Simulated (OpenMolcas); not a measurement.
# How basis sets differ on BHF2 (SMILES FBF)

BHF2: 4 atoms, total charge 0, spin state singlet. As SMILES, `FBF`. The shape is that of a PBE0-D4/def2-TZVP optimisation.

Each level gives the HOMO–LUMO gap (eV). The values are calculated.

```json
{"level": "RGE2/ANO-L-MB", "kind": "GGA", "program": "OpenMolcas", "value (eV)": "6.84", "CPU time": "2.6 s"}
{"level": "RGE2/ANO-L-VDZ", "kind": "GGA", "program": "OpenMolcas", "value (eV)": "7.41", "CPU time": "3.1 s"}
{"level": "RGE2/ANO-L-VDZP", "kind": "GGA", "program": "OpenMolcas", "value (eV)": "7.60", "CPU time": "4.7 s"}
{"level": "RGE2/ANO-L-VTZP", "kind": "GGA", "program": "OpenMolcas", "value (eV)": "7.64", "CPU time": "19 s"}
{"level": "RGE2/ANO-L-VQZP (RICD fitting)", "kind": "GGA", "program": "OpenMolcas", "value (eV)": "7.65", "CPU time": "19 s"}
```

The values span 6.84 to 7.65 eV. Orbital gaps aren't excitation energies. Times are those of the runs behind each value, whatever else they computed, on shared processors: orders of magnitude only.

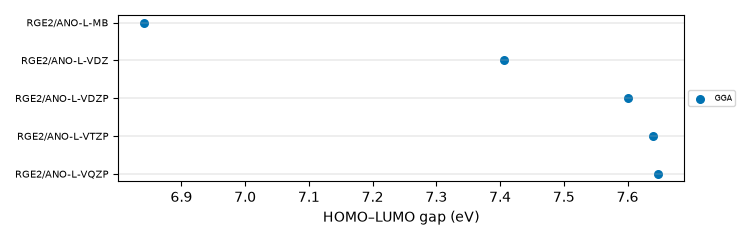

The values of the table, level by level.

Hardware used for the timed runs behind this: one thread of Arm Neoverse V1. The hosts were shared with other jobs.
